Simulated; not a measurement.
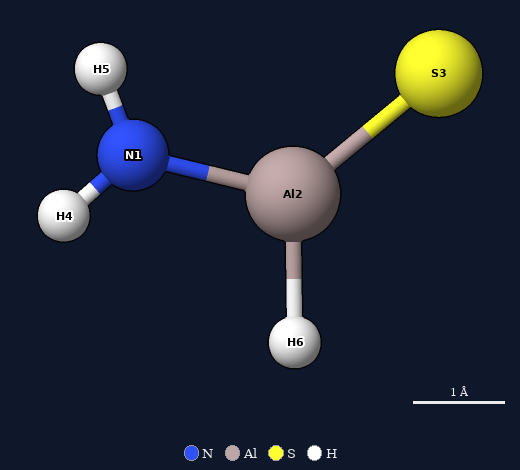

**Figure 1.** The structure as given in the input (ball-and-stick view, seen on its broad side; atoms are numbered from 1 in the order of the input). Sticks mark near contacts.

AlNH3S (charge −1): nudged elastic band

The run: nudged elastic band of AlNH3S, charge −1, SMILES [NH2][AlH][S-]. Method and program: RKS PBE0/def2-SVP.

It belongs to a series of runs on one base structure; here: band between the two ends. Figures and captions count atoms from 1; the log counts them from 0 in places.

Input:
```yaml
crystal:
  periodic: [false, false, false]
  atoms:
    - { symbol: "N", position_ang: [-0.655124, 0.27973, -0.69213] }
    - { symbol: Al, position_ang: [0.543121, -0.205833, 0.5863] }
    - { symbol: S, position_ang: [1.438683, -2.074364, 0.815087] }
    - { symbol: H, position_ang: [-1.074008, 1.198708, -0.781301] }
    - { symbol: H, position_ang: [-0.997678, -0.338333, -1.419363] }
    - { symbol: H, position_ang: [0.745007, 1.140102, 1.491407] }
total_charge: -1
basis:
  gaussian: { orbitals: def2-SVP }
hamiltonian:
  xc: pbe0
neb:
  order_check: false
  images: 5
  f_tol: 0.05
  max_iterations: 60
  initial_path: idpp
  final_atoms:
    - { symbol: "N", position_ang: [-0.65449562, 0.27964843, -0.69290674] }
    - { symbol: Al, position_ang: [0.54255215, -0.20663487, 0.58566121] }
    - { symbol: S, position_ang: [1.44033919, -2.07470393, 0.81440895] }
    - { symbol: H, position_ang: [-0.99637401, -0.33619236, -1.4222138] }
    - { symbol: H, position_ang: [-1.07519779, 1.1983693, -0.77704924] }
    - { symbol: H, position_ang: [0.74317709, 1.13952342, 1.49209961] }
```

Run on 1 thread of Intel Xeon @ 2.50GHz (Skylake/Cascade Lake), 189 GiB of memory available, shared host.

Launch command:
```bash
dft run input.yaml --threads 1 --pin off --max-ram 2048MiB --backend cpu --events-out ev --progress --plain --runs-dir out
```

The program's output:
```
Engine: dft, x86_64-unknown-linux-gnu
Functional definition: PBE0
  parameter a = 0.25
  parameter kappa = 0.804
  parameter beta = 0.06672455060314922
  exchange = (1 - a)*pbe_x(kappa = kappa, mu = beta*pi^2/3) + a*exact_x
  correlation = pbe_c(beta = beta)
663 factors; integrals over basis functions are off by at most 3.6e-4 eV
mean field evaluation 1: about -18957.1341 eV, gradient 2.8e1 eV
mean field evaluation 2: about -18955.6688 eV, gradient 3.8e1 eV
mean field evaluation 4: about -18959.0135 eV, gradient 1.0e0 eV
mean field evaluation 8: about -18959.0273 eV, gradient 1.0e-2 eV
mean field -18959.02726861 eV, -696.7314012314 hartree, gradient 2.0e-5 eV, S^2 0.000000; 0 other end points of the search recorded, 0 dependent functions left out
the calculation of the forces begins
reference -18959.02729378 eV, -696.7314021563 hartree; 20, 20 occupied and 45, 45 virtual orbitals, 663 factors
663 factors; integrals over basis functions are off by at most 3.6e-4 eV
mean field evaluation 16: about -18957.1334 eV, gradient 2.8e1 eV
mean field -18959.02725596 eV, -696.7314007663 hartree, gradient 2.0e-5 eV, S^2 0.000000; 0 other end points of the search recorded, 0 dependent functions left out
[... from here on the field's lines of each further geometry are left out, up to the last ...]
NEB iter   1: max|band force component| = 4.109e-1 eV/Å  barrier→ = 0.4253 eV  barrier← = 0.4253 eV  CI = image 3  Δτ_max = 0.1941 Å  (167 SCF iters)
NEB iter   2: max|band force component| = 3.868e-1 eV/Å  barrier→ = 0.3743 eV  barrier← = 0.3743 eV  CI = image 3  Δτ_max = 0.1799 Å  (139 SCF iters)
NEB iter   3: max|band force component| = 5.741e-1 eV/Å  barrier→ = 0.3140 eV  barrier← = 0.3140 eV  CI = image 3  Δτ_max = 0.1021 Å  (142 SCF iters)
NEB iter   4: max|band force component| = 2.702e-1 eV/Å  barrier→ = 0.2636 eV  barrier← = 0.2636 eV  CI = image 3  Δτ_max = 0.0524 Å  (140 SCF iters)
NEB iter   5: max|band force component| = 6.241e-2 eV/Å  barrier→ = 0.2530 eV  barrier← = 0.2530 eV  CI = image 3  Δτ_max = 0.0170 Å  (144 SCF iters)
the calculation of the forces begins
reference -18958.96347745 eV, -696.7290569491 hartree; 20, 20 occupied and 45, 45 virtual orbitals, 663 factors
663 factors; integrals over basis functions are off by at most 7.7e-4 eV
mean field evaluation 352: about -18958.7745 eV, gradient 5.1e-4 eV
mean field -18958.77451406 eV, -696.7221126728 hartree, gradient 1.1e-5 eV, S^2 0.000000; 1 other end points of the search recorded, 0 dependent functions left out
the calculation of the forces begins
reference -18958.77453927 eV, -696.7221135994 hartree; 20, 20 occupied and 45, 45 virtual orbitals, 663 factors
NEB iter   6: max|band force component| = 2.921e-2 eV/Å  barrier→ = 0.2528 eV  barrier← = 0.2527 eV  CI = image 3  Δτ_max = 0.0000 Å  (247 SCF iters)
```

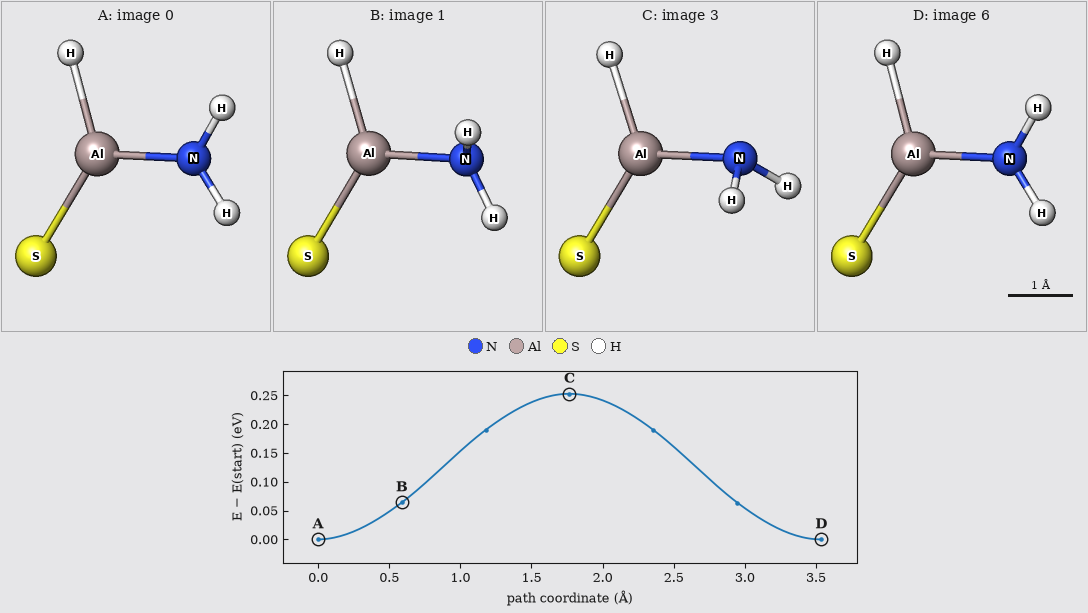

**Figure 2.** Images of the last band (counted from 0; ball-and-stick, seen at a tilt) above the energy along the path; the line is a cubic interpolation that uses the forces. The highest image is number 3, 0.253 eV above the start and 0.253 eV above the end (the climbing image); start and end have the same energy. The path is 3.54 Å long. The band converged in 6 iterations.

```
Total energy: -18958.77453927 eV, -696.7221135994 hartree
Atom 0 at    -0.804475     0.551814    -0.574673 Å, force    -0.019721    -0.028174     0.008588 eV/Å
Atom 1 at     0.455230    -0.149696     0.621996 Å, force    -0.002513     0.002408    -0.005535 eV/Å
Atom 2 at     1.764650    -1.733632     0.266808 Å, force     0.001759     0.001713     0.002024 eV/Å
Atom 3 at    -0.340593     0.837154    -1.440150 Å, force     0.007070    -0.000510    -0.005782 eV/Å
Atom 4 at    -1.428488    -0.197701    -0.885194 Å, force     0.010305     0.024227    -0.000454 eV/Å
Atom 5 at     0.353677     0.692071     2.011212 Å, force     0.003099     0.000336     0.001160 eV/Å
Dipole moment:    -0.385337     0.181933    -0.431561 e Å
this run last wrote the band of iteration 6 to [file]
```

The last band as extended XYZ (Å, eV, eV/Å):
```
6
Properties=species:S:1:pos:R:3:forces:R:3 image=0 energy=-18959.02727
N    -0.6551    0.2797   -0.6921    0.0055  -0.0046   0.0055
Al    0.5431   -0.2058    0.5863   -0.0044  -0.0063  -0.0072
S     1.4387   -2.0744    0.8151   -0.0001   0.0010   0.0007
H    -1.0740    1.1987   -0.7813   -0.0045   0.0035  -0.0023
H    -0.9977   -0.3383   -1.4194    0.0013   0.0015  -0.0001
H     0.7450    1.1401    1.4914    0.0023   0.0048   0.0034
6
Properties=species:S:1:pos:R:3:forces:R:3 image=1 energy=-18958.96303
N    -0.8247    0.3086   -0.5694    0.0173  -0.0545  -0.0073
Al    0.4876   -0.1892    0.6149    0.0059  -0.0141  -0.0047
S     1.5443   -1.9859    0.5828   -0.0237  -0.0334   0.0465
H    -0.7739    1.2105   -1.0368   -0.0892   0.0590   0.0884
H    -1.0829   -0.3878   -1.2643    0.0592   0.0096  -0.0702
H     0.6497    1.0437    1.6727    0.0306   0.0335  -0.0527
6
Properties=species:S:1:pos:R:3:forces:R:3 image=2 energy=-18958.83724
N    -0.8612    0.4299   -0.5511   -0.0180  -0.0635   0.0150
Al    0.4534   -0.1650    0.6261   -0.0057  -0.0098  -0.0049
S     1.6368   -1.8675    0.4036   -0.0303  -0.0326   0.0306
H    -0.4982    1.0667   -1.2626   -0.0502   0.0939   0.0671
H    -1.2456   -0.3511   -1.0837    0.0612  -0.0321  -0.0713
H     0.5150    0.8870    1.8678    0.0430   0.0441  -0.0365
6
Properties=species:S:1:pos:R:3:forces:R:3 image=3 energy=-18958.77451
N    -0.8045    0.5518   -0.5747   -0.0197  -0.0282   0.0086
Al    0.4552   -0.1497    0.6220   -0.0025   0.0024  -0.0055
S     1.7647   -1.7336    0.2668    0.0018   0.0017   0.0020
H    -0.3406    0.8372   -1.4402    0.0071  -0.0005  -0.0058
H    -1.4285   -0.1977   -0.8852    0.0103   0.0242  -0.0005
H     0.3537    0.6921    2.0112    0.0031   0.0003   0.0012
6
Properties=species:S:1:pos:R:3:forces:R:3 image=4 energy=-18958.83735
N    -0.6977    0.6041   -0.6147    0.0255  -0.0012   0.0002
Al    0.4811   -0.1636    0.6056    0.0029   0.0063  -0.0134
S     1.9411   -1.5941    0.1941    0.0458   0.0338  -0.0077
H    -0.3113    0.5961   -1.5585    0.0136  -0.0996  -0.0514
H    -1.5701    0.0772   -0.6926   -0.0397   0.1078   0.0602
H     0.1568    0.4804    2.0661   -0.0481  -0.0471   0.0121
6
Properties=species:S:1:pos:R:3:forces:R:3 image=5 energy=-18958.96345
N    -0.6214    0.5443   -0.6480    0.0259  -0.0291   0.0127
Al    0.5160   -0.2031    0.5859    0.0054  -0.0064  -0.0096
S     2.1524   -1.4255    0.1709    0.0519   0.0365   0.0051
H    -0.3979    0.3837   -1.6267   -0.0325  -0.0891  -0.0338
H    -1.6250    0.4234   -0.5321   -0.0041   0.1341   0.0349
H    -0.0241    0.2771    2.0501   -0.0465  -0.0459  -0.0093
6
Properties=species:S:1:pos:R:3:forces:R:3 image=6 energy=-18959.02726
N    -0.6539    0.2803   -0.6932    0.0021   0.0044   0.0059
Al    0.5420   -0.2072    0.5859    0.0099  -0.0131   0.0043
S     1.4401   -2.0753    0.8132   -0.0054   0.0105  -0.0011
H    -0.9949   -0.3347   -1.4236   -0.0015   0.0014  -0.0015
H    -1.0748    1.1990   -0.7766   -0.0050  -0.0015  -0.0071
H     0.7414    1.1379    1.4942   -0.0002  -0.0018  -0.0005
```

Results in brief:

| quantity | value |
| --- | --- |
| outcome | converged |
| highest image above the start | 0.253 eV |
| highest image above the end | 0.253 eV |
| wall time | 2.1 min |
| peak memory | 0.13 GiB |

Notes:

Whether the highest image is a saddle point, and of what order, was not checked.
